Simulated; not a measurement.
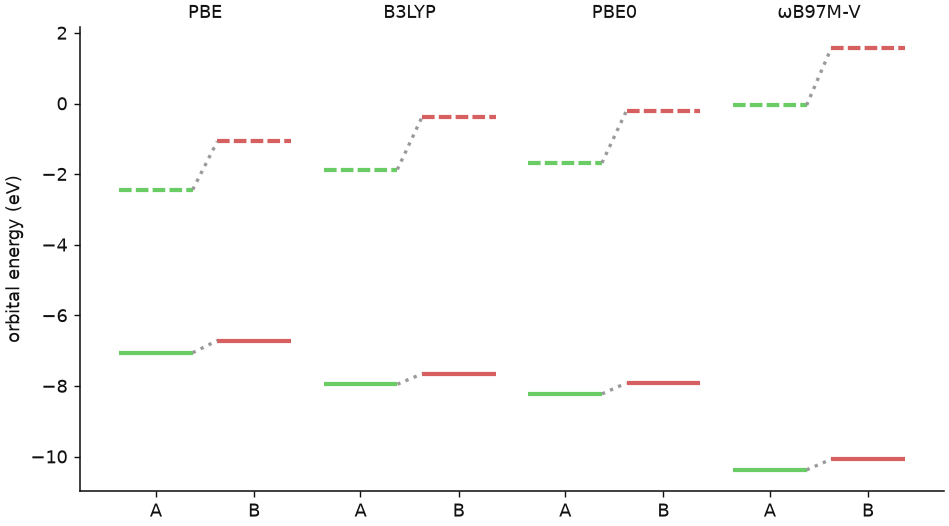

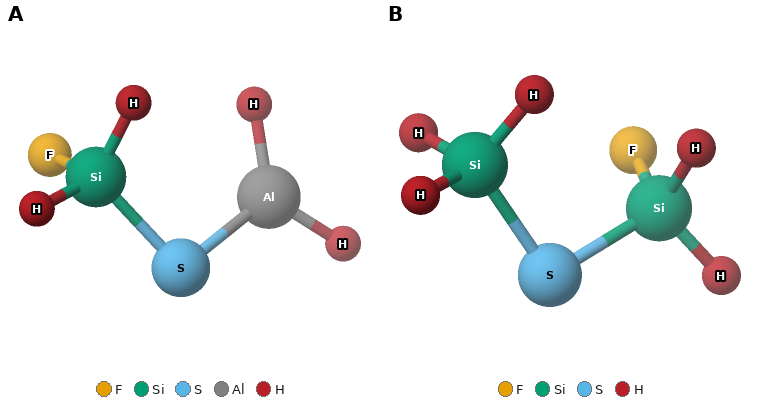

One change: A, AlSiH₄SF (SMILES F[SiH2][S][AlH2]), becomes B, Si₂H₅SF (SMILES F[SiH2]S[SiH3]). AlH₂ on S is replaced by SiH₃. HOMO (solid) and LUMO (dashed) computed in def2-TZVPP at PBE0-D4/def2-TZVP geometries, both minima by their frequencies, gas phase. Empty levels above zero depend strongly on the basis.

Question: What does the change do to HOMO and LUMO?

Answer: PBE: the HOMO rises by 0.35 eV, the LUMO rises by 1.36 eV, and the separation goes from 4.62 to 5.64 eV. B3LYP: the HOMO rises by 0.29 eV, the LUMO rises by 1.48 eV, and the separation goes from 6.08 to 7.27 eV. PBE0: the HOMO rises by 0.31 eV, the LUMO rises by 1.48 eV, and the separation goes from 6.54 to 7.71 eV. ωB97M-V: the HOMO rises by 0.30 eV, the LUMO rises by 1.61 eV, and the separation goes from 10.33 to 11.64 eV.

Question: Do the functionals agree on the effect?

Answer: They agree on the direction for both levels; the HOMO shift lies between 0.29 and 0.35 eV and the LUMO shift between 1.36 and 1.61 eV, while the separations themselves differ by up to 6.0 eV between functionals.

Note: one conformer of each flexible molecule.
